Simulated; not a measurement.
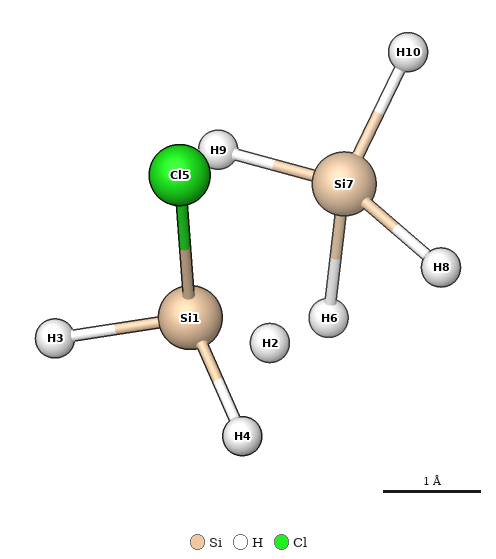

Figure 1. The structure as given in the input (ball-and-stick view, seen at a tilt; atoms are numbered from 1 in the order of the input).

Si2H7Cl: molecular dynamics (part 1 of 3)

System: Si2H7Cl.
Method: RKS PBE0/def2-SVP.

It belongs to a series of runs on one base structure; here: dynamics from the highest image of the converged band. Figures and captions count atoms from 1; the log counts them from 0 in places.

The input:
```yaml
crystal:
  periodic: [false, false, false]
  atoms:
    - { symbol: Si, position_ang: [-0.824962, 0.794696, -0.598701] }
    - { symbol: H, position_ang: [-0.819488, -0.837541, 0.252152] }
    - { symbol: H, position_ang: [-1.398868, 0.312331, -1.889525] }
    - { symbol: H, position_ang: [-1.8743, 1.427676, 0.253573] }
    - { symbol: Cl, position_ang: [0.52895, 2.31832, -1.090982] }
    - { symbol: H, position_ang: [-0.388352, -1.625418, 0.760713] }
    - { symbol: Si, position_ang: [0.966057, -0.640886, 0.549289] }
    - { symbol: H, position_ang: [0.389151, 0.046143, 1.749829] }
    - { symbol: H, position_ang: [0.969328, -1.283283, -0.804672] }
    - { symbol: H, position_ang: [2.452587, -0.512035, 0.818328] }
basis:
  gaussian: { orbitals: def2-SVP }
hamiltonian:
  xc: pbe0
md:
  timestep: 0.5
  n_steps: 200
  ensemble: nve
  temperature: 300.0
  initial_velocities: maxwell_boltzmann
  seed: 2788
```

Hardware: 2 threads of Arm Neoverse V2, 24 GiB of memory available, shared host.

Command:
```bash
dft run input.yaml --threads 2 --pin off --max-ram 3072MiB --backend cpu --events-out ev --progress --plain --runs-dir out
```

What the program printed:
```
Engine: dft, aarch64-unknown-linux-gnu
Functional definition: PBE0
  parameter a = 0.25
  parameter kappa = 0.804
  parameter beta = 0.06672455060314922
  exchange = (1 - a)*pbe_x(kappa = kappa, mu = beta*pi^2/3) + a*exact_x
  correlation = pbe_c(beta = beta)
909 factors; integrals over basis functions are off by at most 3.8e-4 eV
mean field evaluation 1: about -28369.0569 eV, gradient 1.1e1 eV
mean field evaluation 2: about -28369.3256 eV, gradient 5.7e0 eV
mean field evaluation 4: about -28369.4146 eV, gradient 2.8e-1 eV
mean field evaluation 8: about -28369.4150 eV, gradient 1.4e-2 eV
mean field -28369.41495359 eV, -1042.5567700642 hartree, gradient 5.0e-5 eV, S^2 0.000000; 0 other end points of the search recorded, 0 dependent functions left out
the calculation of the forces begins
reference -28369.41498027 eV, -1042.5567710447 hartree; 26, 26 occupied and 63, 63 virtual orbitals, 909 factors
md step     0: t =     0.00 fs  T =   300.0 K  F+E_penalty+E_count = -28369.41495359 eV  E_kin = 0.310224 eV  conserved = -28369.10472959 eV  (23 SCF iters)
these checks for a lower state are left out or cut short: starts, cluster_reference, orbital_swaps, neighbouring_geometries, increment
909 factors; integrals over basis functions are off by at most 3.9e-4 eV
mean field evaluation 16: about -28369.4099 eV, gradient 3.0e-3 eV
mean field -28369.40980420 eV, -1042.5565808276 hartree, gradient 2.3e-5 eV, S^2 0.000000; 0 other end points of the search recorded, 0 dependent functions left out
the calculation of the forces begins
reference -28369.40983092 eV, -1042.5565818099 hartree; 26, 26 occupied and 63, 63 virtual orbitals, 909 factors
md step     1: t =     0.50 fs  T =   295.1 K  F+E_penalty+E_count = -28369.40980420 eV  E_kin = 0.305140 eV  conserved = -28369.10466417 eV  (23 SCF iters)
[... from here on the SCF iterations and repeated set-up lines of each step are left out, up to the last step ...]
md step     2: t =     1.00 fs  T =   281.3 K  F+E_penalty+E_count = -28369.39540117 eV  E_kin = 0.290875 eV  conserved = -28369.10452570 eV  (23 SCF iters)
md step     3: t =     1.50 fs  T =   260.7 K  F+E_penalty+E_count = -28369.37387553 eV  E_kin = 0.269536 eV  conserved = -28369.10433995 eV  (23 SCF iters)
md step     4: t =     2.00 fs  T =   236.0 K  F+E_penalty+E_count = -28369.34812918 eV  E_kin = 0.243994 eV  conserved = -28369.10413486 eV  (23 SCF iters)
md step     5: t =     2.50 fs  T =   210.3 K  F+E_penalty+E_count = -28369.32138798 eV  E_kin = 0.217450 eV  conserved = -28369.10393836 eV  (23 SCF iters)
md step     6: t =     3.00 fs  T =   186.6 K  F+E_penalty+E_count = -28369.29676944 eV  E_kin = 0.192997 eV  conserved = -28369.10377267 eV  (23 SCF iters)
md step     7: t =     3.50 fs  T =   167.6 K  F+E_penalty+E_count = -28369.27691637 eV  E_kin = 0.173261 eV  conserved = -28369.10365488 eV  (23 SCF iters)
md step     8: t =     4.00 fs  T =   154.8 K  F+E_penalty+E_count = -28369.26371648 eV  E_kin = 0.160121 eV  conserved = -28369.10359509 eV  (23 SCF iters)
md step     9: t =     4.50 fs  T =   149.4 K  F+E_penalty+E_count = -28369.25813131 eV  E_kin = 0.154535 eV  conserved = -28369.10359655 eV  (22 SCF iters)
md step    10: t =     5.00 fs  T =   151.3 K  F+E_penalty+E_count = -28369.26014146 eV  E_kin = 0.156486 eV  conserved = -28369.10365565 eV  (22 SCF iters)
md step    11: t =     5.50 fs  T =   159.6 K  F+E_penalty+E_count = -28369.26880743 eV  E_kin = 0.165046 eV  conserved = -28369.10376174 eV  (23 SCF iters)
md step    12: t =     6.00 fs  T =   172.7 K  F+E_penalty+E_count = -28369.28243933 eV  E_kin = 0.178540 eV  conserved = -28369.10389925 eV  (23 SCF iters)
md step    13: t =     6.50 fs  T =   188.4 K  F+E_penalty+E_count = -28369.29885600 eV  E_kin = 0.194808 eV  conserved = -28369.10404773 eV  (23 SCF iters)
md step    14: t =     7.00 fs  T =   204.6 K  F+E_penalty+E_count = -28369.31571786 eV  E_kin = 0.211534 eV  conserved = -28369.10418338 eV  (23 SCF iters)
md step    15: t =     7.50 fs  T =   219.2 K  F+E_penalty+E_count = -28369.33090833 eV  E_kin = 0.226627 eV  conserved = -28369.10428102 eV  (23 SCF iters)
md step    16: t =     8.00 fs  T =   230.8 K  F+E_penalty+E_count = -28369.34293266 eV  E_kin = 0.238615 eV  conserved = -28369.10431741 eV  (23 SCF iters)
md step    17: t =     8.50 fs  T =   238.9 K  F+E_penalty+E_count = -28369.35128506 eV  E_kin = 0.247011 eV  conserved = -28369.10427363 eV  (23 SCF iters)
md step    18: t =     9.00 fs  T =   244.3 K  F+E_penalty+E_count = -28369.35672546 eV  E_kin = 0.252582 eV  conserved = -28369.10414379 eV  (23 SCF iters)
md step    19: t =     9.50 fs  T =   249.0 K  F+E_penalty+E_count = -28369.36137229 eV  E_kin = 0.257435 eV  conserved = -28369.10393704 eV  (23 SCF iters)
md step    20: t =    10.00 fs  T =   256.1 K  F+E_penalty+E_count = -28369.36854272 eV  E_kin = 0.264861 eV  conserved = -28369.10368215 eV  (25 SCF iters)
md step    21: t =    10.50 fs  T =   269.7 K  F+E_penalty+E_count = -28369.38228903 eV  E_kin = 0.278863 eV  conserved = -28369.10342572 eV  (23 SCF iters)
md step    22: t =    11.00 fs  T =   293.4 K  F+E_penalty+E_count = -28369.40666521 eV  E_kin = 0.303439 eV  conserved = -28369.10322583 eV  (22 SCF iters)
md step    23: t =    11.50 fs  T =   330.5 K  F+E_penalty+E_count = -28369.44485014 eV  E_kin = 0.341715 eV  conserved = -28369.10313474 eV  (22 SCF iters)
md step    24: t =    12.00 fs  T =   382.2 K  F+E_penalty+E_count = -28369.49836247 eV  E_kin = 0.395180 eV  conserved = -28369.10318282 eV  (22 SCF iters)
md step    25: t =    12.50 fs  T =   448.0 K  F+E_penalty+E_count = -28369.56662614 eV  E_kin = 0.463263 eV  conserved = -28369.10336330 eV  (21 SCF iters)
md step    26: t =    13.00 fs  T =   525.6 K  F+E_penalty+E_count = -28369.64710600 eV  E_kin = 0.543479 eV  conserved = -28369.10362731 eV  (22 SCF iters)
md step    27: t =    13.50 fs  T =   611.4 K  F+E_penalty+E_count = -28369.73607976 eV  E_kin = 0.632187 eV  conserved = -28369.10389272 eV  (23 SCF iters)
md step    28: t =    14.00 fs  T =   701.9 K  F+E_penalty+E_count = -28369.82987518 eV  E_kin = 0.725799 eV  conserved = -28369.10407640 eV  (22 SCF iters)
md step    29: t =    14.50 fs  T =   794.9 K  F+E_penalty+E_count = -28369.92608787 eV  E_kin = 0.821949 eV  conserved = -28369.10413852 eV  (22 SCF iters)
md step    30: t =    15.00 fs  T =   889.7 K  F+E_penalty+E_count = -28370.02411106 eV  E_kin = 0.919995 eV  conserved = -28369.10411635 eV  (22 SCF iters)
md step    31: t =    15.50 fs  T =   986.8 K  F+E_penalty+E_count = -28370.12453811 eV  E_kin = 1.020436 eV  conserved = -28369.10410223 eV  (22 SCF iters)
md step    32: t =    16.00 fs  T =  1086.6 K  F+E_penalty+E_count = -28370.22780529 eV  E_kin = 1.123643 eV  conserved = -28369.10416238 eV  (21 SCF iters)
md step    33: t =    16.50 fs  T =  1188.4 K  F+E_penalty+E_count = -28370.33322655 eV  E_kin = 1.228948 eV  conserved = -28369.10427905 eV  (21 SCF iters)
md step    34: t =    17.00 fs  T =  1290.9 K  F+E_penalty+E_count = -28370.43929149 eV  E_kin = 1.334922 eV  conserved = -28369.10436904 eV  (21 SCF iters)
md step    35: t =    17.50 fs  T =  1393.1 K  F+E_penalty+E_count = -28370.54490915 eV  E_kin = 1.440540 eV  conserved = -28369.10436901 eV  (22 SCF iters)
md step    36: t =    18.00 fs  T =  1495.2 K  F+E_penalty+E_count = -28370.65039365 eV  E_kin = 1.546107 eV  conserved = -28369.10428643 eV  (22 SCF iters)
md step    37: t =    18.50 fs  T =  1598.7 K  F+E_penalty+E_count = -28370.75737660 eV  E_kin = 1.653184 eV  conserved = -28369.10419265 eV  (21 SCF iters)
md step    38: t =    19.00 fs  T =  1705.4 K  F+E_penalty+E_count = -28370.86774369 eV  E_kin = 1.763569 eV  conserved = -28369.10417482 eV  (21 SCF iters)
md step    39: t =    19.50 fs  T =  1816.1 K  F+E_penalty+E_count = -28370.98227110 eV  E_kin = 1.877975 eV  conserved = -28369.10429650 eV  (21 SCF iters)
md step    40: t =    20.00 fs  T =  1929.3 K  F+E_penalty+E_count = -28371.09960359 eV  E_kin = 1.995029 eV  conserved = -28369.10457492 eV  (21 SCF iters)
md step    41: t =    20.50 fs  T =  2041.4 K  F+E_penalty+E_count = -28371.21597123 eV  E_kin = 2.111002 eV  conserved = -28369.10496900 eV  (21 SCF iters)
md step    42: t =    21.00 fs  T =  2147.3 K  F+E_penalty+E_count = -28371.32581904 eV  E_kin = 2.220433 eV  conserved = -28369.10538556 eV  (21 SCF iters)
md step    43: t =    21.50 fs  T =  2241.2 K  F+E_penalty+E_count = -28371.42325622 eV  E_kin = 2.317549 eV  conserved = -28369.10570759 eV  (21 SCF iters)
md step    44: t =    22.00 fs  T =  2318.9 K  F+E_penalty+E_count = -28371.50382926 eV  E_kin = 2.397973 eV  conserved = -28369.10585596 eV  (24 SCF iters)
md step    45: t =    22.50 fs  T =  2378.7 K  F+E_penalty+E_count = -28371.56564797 eV  E_kin = 2.459788 eV  conserved = -28369.10585972 eV  (21 SCF iters)
md step    46: t =    23.00 fs  T =  2420.6 K  F+E_penalty+E_count = -28371.60889678 eV  E_kin = 2.503048 eV  conserved = -28369.10584834 eV  (21 SCF iters)
md step    47: t =    23.50 fs  T =  2444.7 K  F+E_penalty+E_count = -28371.63390154 eV  E_kin = 2.527966 eV  conserved = -28369.10593522 eV  (21 SCF iters)
md step    48: t =    24.00 fs  T =  2449.9 K  F+E_penalty+E_count = -28371.63949040 eV  E_kin = 2.533400 eV  conserved = -28369.10609063 eV  (21 SCF iters)
md step    49: t =    24.50 fs  T =  2434.3 K  F+E_penalty+E_count = -28371.62344499 eV  E_kin = 2.517282 eV  conserved = -28369.10616253 eV  (21 SCF iters)
md step    50: t =    25.00 fs  T =  2397.0 K  F+E_penalty+E_count = -28371.58474855 eV  E_kin = 2.478727 eV  conserved = -28369.10602121 eV  (22 SCF iters)
md step    51: t =    25.50 fs  T =  2340.1 K  F+E_penalty+E_count = -28371.52554836 eV  E_kin = 2.419882 eV  conserved = -28369.10566660 eV  (21 SCF iters)
md step    52: t =    26.00 fs  T =  2268.7 K  F+E_penalty+E_count = -28371.45124269 eV  E_kin = 2.346034 eV  conserved = -28369.10520877 eV  (21 SCF iters)
md step    53: t =    26.50 fs  T =  2189.5 K  F+E_penalty+E_count = -28371.36886078 eV  E_kin = 2.264070 eV  conserved = -28369.10479096 eV  (22 SCF iters)
md step    54: t =    27.00 fs  T =  2108.5 K  F+E_penalty+E_count = -28371.28488725 eV  E_kin = 2.180374 eV  conserved = -28369.10451285 eV  (21 SCF iters)
md step    55: t =    27.50 fs  T =  2030.0 K  F+E_penalty+E_count = -28371.20363262 eV  E_kin = 2.099220 eV  conserved = -28369.10441273 eV  (21 SCF iters)
md step    56: t =    28.00 fs  T =  1955.5 K  F+E_penalty+E_count = -28371.12664444 eV  E_kin = 2.022189 eV  conserved = -28369.10445588 eV  (22 SCF iters)
md step    57: t =    28.50 fs  T =  1884.5 K  F+E_penalty+E_count = -28371.05328743 eV  E_kin = 1.948747 eV  conserved = -28369.10454040 eV  (22 SCF iters)
md step    58: t =    29.00 fs  T =  1815.9 K  F+E_penalty+E_count = -28370.98230766 eV  E_kin = 1.877765 eV  conserved = -28369.10454235 eV  (22 SCF iters)
md step    59: t =    29.50 fs  T =  1749.7 K  F+E_penalty+E_count = -28370.91375637 eV  E_kin = 1.809381 eV  conserved = -28369.10437557 eV  (23 SCF iters)
md step    60: t =    30.00 fs  T =  1688.6 K  F+E_penalty+E_count = -28370.85024965 eV  E_kin = 1.746181 eV  conserved = -28369.10406898 eV  (23 SCF iters)
md step    61: t =    30.50 fs  T =  1636.9 K  F+E_penalty+E_count = -28370.79647445 eV  E_kin = 1.692701 eV  conserved = -28369.10377330 eV  (23 SCF iters)
md step    62: t =    31.00 fs  T =  1598.8 K  F+E_penalty+E_count = -28370.75693094 eV  E_kin = 1.653285 eV  conserved = -28369.10364584 eV  (23 SCF iters)
md step    63: t =    31.50 fs  T =  1576.2 K  F+E_penalty+E_count = -28370.73361505 eV  E_kin = 1.629908 eV  conserved = -28369.10370708 eV  (23 SCF iters)
md step    64: t =    32.00 fs  T =  1568.4 K  F+E_penalty+E_count = -28370.72570540 eV  E_kin = 1.621877 eV  conserved = -28369.10382861 eV  (23 SCF iters)
md step    65: t =    32.50 fs  T =  1573.9 K  F+E_penalty+E_count = -28370.73141812 eV  E_kin = 1.627548 eV  conserved = -28369.10387001 eV  (23 SCF iters)
md step    66: t =    33.00 fs  T =  1592.1 K  F+E_penalty+E_count = -28370.75011948 eV  E_kin = 1.646326 eV  conserved = -28369.10379301 eV  (24 SCF iters)
md step    67: t =    33.50 fs  T =  1623.9 K  F+E_penalty+E_count = -28370.78294625 eV  E_kin = 1.679277 eV  conserved = -28369.10366933 eV  (22 SCF iters)
md step    68: t =    34.00 fs  T =  1671.2 K  F+E_penalty+E_count = -28370.83177047 eV  E_kin = 1.728161 eV  conserved = -28369.10360964 eV  (23 SCF iters)
md step    69: t =    34.50 fs  T =  1734.7 K  F+E_penalty+E_count = -28370.89749651 eV  E_kin = 1.793797 eV  conserved = -28369.10369996 eV  (22 SCF iters)
md step    70: t =    35.00 fs  T =  1812.9 K  F+E_penalty+E_count = -28370.97868444 eV  E_kin = 1.874712 eV  conserved = -28369.10397230 eV  (22 SCF iters)
md step    71: t =    35.50 fs  T =  1901.8 K  F+E_penalty+E_count = -28371.07101730 eV  E_kin = 1.966616 eV  conserved = -28369.10440081 eV  (23 SCF iters)
md step    72: t =    36.00 fs  T =  1994.9 K  F+E_penalty+E_count = -28371.16776655 eV  E_kin = 2.062869 eV  conserved = -28369.10489773 eV  (23 SCF iters)
md step    73: t =    36.50 fs  T =  2084.9 K  F+E_penalty+E_count = -28371.26123631 eV  E_kin = 2.155906 eV  conserved = -28369.10533054 eV  (23 SCF iters)
md step    74: t =    37.00 fs  T =  2165.4 K  F+E_penalty+E_count = -28371.34480140 eV  E_kin = 2.239215 eV  conserved = -28369.10558660 eV  (23 SCF iters)
md step    75: t =    37.50 fs  T =  2232.8 K  F+E_penalty+E_count = -28371.41458933 eV  E_kin = 2.308941 eV  conserved = -28369.10564865 eV  (23 SCF iters)
md step    76: t =    38.00 fs  T =  2286.1 K  F+E_penalty+E_count = -28371.46968308 eV  E_kin = 2.364061 eV  conserved = -28369.10562159 eV  (22 SCF iters)
md step    77: t =    38.50 fs  T =  2325.6 K  F+E_penalty+E_count = -28371.51052394 eV  E_kin = 2.404881 eV  conserved = -28369.10564324 eV  (22 SCF iters)
md step    78: t =    39.00 fs  T =  2351.0 K  F+E_penalty+E_count = -28371.53685037 eV  E_kin = 2.431103 eV  conserved = -28369.10574709 eV  (27 SCF iters)
md step    79: t =    39.50 fs  T =  2360.9 K  F+E_penalty+E_count = -28371.54719390 eV  E_kin = 2.441368 eV  conserved = -28369.10582619 eV  (27 SCF iters)
md step    80: t =    40.00 fs  T =  2354.4 K  F+E_penalty+E_count = -28371.54041149 eV  E_kin = 2.434657 eV  conserved = -28369.10575405 eV  (27 SCF iters)
md step    81: t =    40.50 fs  T =  2332.6 K  F+E_penalty+E_count = -28371.51756373 eV  E_kin = 2.412058 eV  conserved = -28369.10550567 eV  (27 SCF iters)
md step    82: t =    41.00 fs  T =  2298.8 K  F+E_penalty+E_count = -28371.48232837 eV  E_kin = 2.377158 eV  conserved = -28369.10517022 eV  (27 SCF iters)
md step    83: t =    41.50 fs  T =  2257.9 K  F+E_penalty+E_count = -28371.43970731 eV  E_kin = 2.334831 eV  conserved = -28369.10487588 eV  (27 SCF iters)
md step    84: t =    42.00 fs  T =  2213.9 K  F+E_penalty+E_count = -28371.39406691 eV  E_kin = 2.289347 eV  conserved = -28369.10471982 eV  (27 SCF iters)
md step    85: t =    42.50 fs  T =  2169.0 K  F+E_penalty+E_count = -28371.34761410 eV  E_kin = 2.242883 eV  conserved = -28369.10473127 eV  (27 SCF iters)
md step    86: t =    43.00 fs  T =  2122.7 K  F+E_penalty+E_count = -28371.29990260 eV  E_kin = 2.195030 eV  conserved = -28369.10487211 eV  (23 SCF iters)
md step    87: t =    43.50 fs  T =  2072.8 K  F+E_penalty+E_count = -28371.24844395 eV  E_kin = 2.143397 eV  conserved = -28369.10504717 eV  (27 SCF iters)
md step    88: t =    44.00 fs  T =  2016.4 K  F+E_penalty+E_count = -28371.19021709 eV  E_kin = 2.085080 eV  conserved = -28369.10513671 eV  (27 SCF iters)
```

The PBE0/def2-SVP dynamics run behind this (10 atoms in its input) took 4.1 min (wall time) on 2 threads of Arm Neoverse V2. The machine was shared, so the time is rough. The program was a development build.
